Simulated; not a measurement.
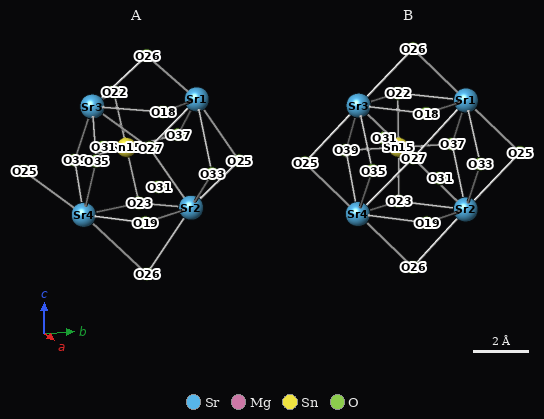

Two geometries of a defect cell of composition Sr$_{8}$MgSn$_{6}$O$_{24}$, drawn at one scale. One is the start of a relaxation, the other its converged end. Style: ball-and-stick. Shown: the atoms within 4.2 Å of the atom that moves most (axes of the cell of the calculation), slightly off an axis.

All numbers below come from DFT, PBEsol, PAW, plane waves. (plane-wave cutoff 420 eV; k-point mesh 1 × 1 × 1; mesh shifted by (0.25, 0.25, 0.25); collinear spin; atoms relaxed in a fixed cell; force threshold 0.03 eV/Å; at most 80 steps)

**Which geometry has the lower energy?**

Structure A is the relaxed one. The atoms of the start lie slightly off their symmetric places, so part of the fall in energy undoes that. The atom that moves furthest is O27 (0.49 Å along [−1 3 3]). By element the largest moves are O 0.49 Å, Sr 0.39 Å, Sn 0.04 Å, Mg 0.02 Å. The lattice vectors keep their values. Among the contacts that change: Sr2–O37 2.906 → 3.499 Å, Sr4–O27 2.877 → 3.461 Å, Sr3–O25 2.871 → 3.445 Å, Sr1–O22 2.862 → 3.396 Å. Among the angles between lasting bonds that change: Sr2–O27–Sr3 179.5° → 158.0°, Sr1–O27–Sn15 89.6° → 106.0°, Sr1–O27–Sr2 91.0° → 100.7°. Over 11 geometry steps the energy falls by 1.975 eV per cell of the calculation. The largest force component goes from 2 to 0.019 eV/Å.

Limits of the set-up: the periodic images lie only 8.1 Å apart, so the values are limited by the cell's size.

Cost: the PBEsol relaxation behind this (39 atoms in its input) took 97 s on 7 threads of Arm Neoverse V2. Command: `dft run in.yaml --threads 7 --pin off --max-ram 13300MiB --runs-dir r --events-out ev --progress --plain`. The host was shared, and the program was a development build.
